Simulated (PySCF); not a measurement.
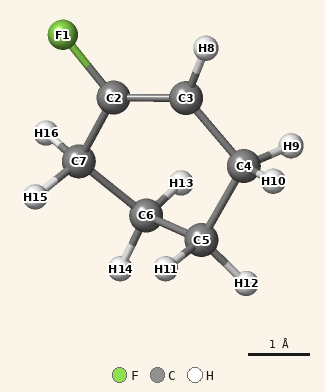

Starting structure of C₆H₉F. A ball-and-stick model, seen at a tilt.

The start comes from GFN2-xTB.

All numbers below come from PBE0-D3(BJ)/def2-SVP geometry optimisation, gas phase in PySCF 2.14.0, density-fitted response routines.

```xyz
16

F    -0.0932    2.7225   -0.8354
C     0.0256    1.4250   -0.4457
C     1.2136    0.8486   -0.4232
C     1.3942   -0.5747    0.0035
C     0.1577   -1.1037    0.7275
C    -1.1053   -0.7338   -0.0447
C    -1.2694    0.7842   -0.0703
H     2.0907    1.3968   -0.7317
H     1.5969   -1.1843   -0.8834
H     2.2713   -0.6522    0.6503
H     0.1064   -0.6662    1.7265
H     0.2294   -2.1869    0.8372
H    -1.0248   -1.1088   -1.0670
H    -1.9817   -1.1922    0.4162
H    -1.5796    1.1504    0.9142
H    -2.0394    1.0843   -0.7855
```

> Predict the outcome.

The atom that moves furthest after the best rigid fit is H15 (0.078 Å). Largest moves by element: H 0.078 Å, F 0.048 Å, C 0.026 Å. Near-neighbour distances that change, for instance: F1–C2 1.360 → 1.340 Å, C3–H8 1.079 → 1.093 Å, C2–C3 1.321 → 1.333 Å, C4–H9 1.095 → 1.107 Å. The energy falls by 1.06 kcal/mol in 3 geometry steps. The largest force component goes from 1.1 to 0.018 eV/Å. The run took of the order of 50 core-seconds on a shared host.

The structure at the end:

```xyz
16

F    -0.0997    2.7279   -0.7884
C     0.0264    1.4395   -0.4407
C     1.2234    0.8524   -0.4241
C     1.3989   -0.5774   -0.0041
C     0.1661   -1.1150    0.7170
C    -1.1116   -0.7300   -0.0198
C    -1.2669    0.7863   -0.0907
H     2.0945    1.4403   -0.7259
H     1.6207   -1.2006   -0.8913
H     2.2869   -0.6677    0.6438
H     0.1328   -0.6968    1.7384
H     0.2358   -2.2084    0.8273
H    -1.0729   -1.1369   -1.0451
H    -1.9944   -1.1775    0.4618
H    -1.6268    1.1955    0.8712
H    -2.0208    1.0774   -0.8410
```

After the run, drawn alike:

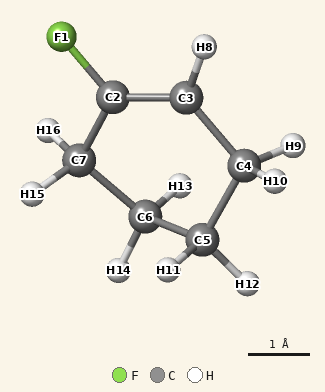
